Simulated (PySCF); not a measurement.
C8H14OSi

```xyz
24

C    -3.3288    2.4487    0.9639
C    -2.7839    1.4295    0.6321
Si   -1.9286   -0.1298    0.1126
C    -3.1883   -1.4435   -0.4305
C    -0.4942   -0.7071    1.2396
C     0.4954   -0.6196    0.0640
O     1.6657    0.0509    0.4569
C     2.6722    0.0820   -0.5278
C     3.9221    0.7063    0.0717
C    -0.3770    0.1242   -0.9779
H    -3.8073    3.3393    1.2559
H    -2.6986   -2.3575   -0.7522
H    -3.8578   -1.6915    0.3868
H    -3.7957   -1.0810   -1.2534
H    -0.5343   -1.6863    1.7086
H    -0.2140    0.0169    2.0002
H     0.7575   -1.6227   -0.3103
H     2.3383    0.6660   -1.3998
H     2.8858   -0.9437   -0.8731
H     3.7084    1.7203    0.3977
H     4.7185    0.7270   -0.6675
H     4.2459    0.1287    0.9332
H    -0.0743    1.1669   -1.0465
H    -0.3387   -0.3042   -1.9766
```

Geometry: GFN2-xTB.

These are results of PySCF 2.14.0, PBE0/pcSseg-1, SCF density, gas phase, non-relativistic, not measurements.

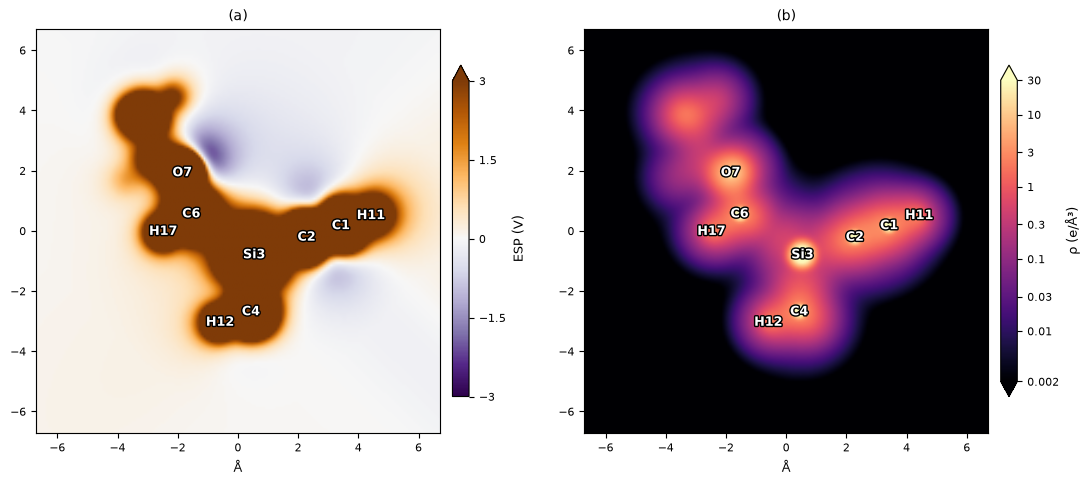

Figure 1. (a) molecular electrostatic potential; (b) electron density on the plane of atoms Si3, C4 and H12.

Question: Interpret the plot.

Answer: The plane passes through C, Si, O and H nuclei. C–C (1.20 Å): ρ is about 2.8 e/Å³ halfway. C–O (1.40 Å): the density is about 2.1 e/Å³ at the midpoint, with its minimum of 1.8 e/Å³ about 0.5 Å from C. C–Si (1.85 Å): the density is about 0.92 e/Å³ at the midpoint. C–H (1.05 Å): ρ is about 2.1 e/Å³ halfway. C–Si (1.90 Å): ρ is about 0.92 e/Å³ halfway. In this plane, outside the dense part of the molecule, the potential is most negative (−2.0 V) near O7.

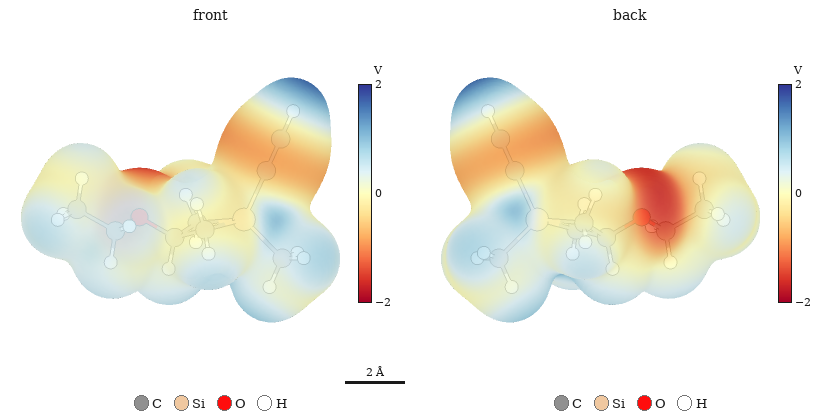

Figure 2. The electrostatic potential painted on the density surface at 0.002 e/bohr³, seen from the front and from behind; the colour scale runs from red (negative) to blue (positive).

Question: Which sites attract a positive test charge, and which a negative one?

Answer: A positive charge is drawn to the negative regions and a negative charge to the positive ones. The most negative region (about −1.6 V) lies over O7, the most positive (about +1.5 V) over H11. O7 is a likely acceptor of a hydrogen bond.

Timing: the PBE0/pcSseg-1 NMR shielding run behind this (24 atoms in its input) took 4.1 min of wall time on one thread of Intel Xeon at 2.5 GHz, with a peak memory of 1.2 GiB. The host was shared with other jobs.
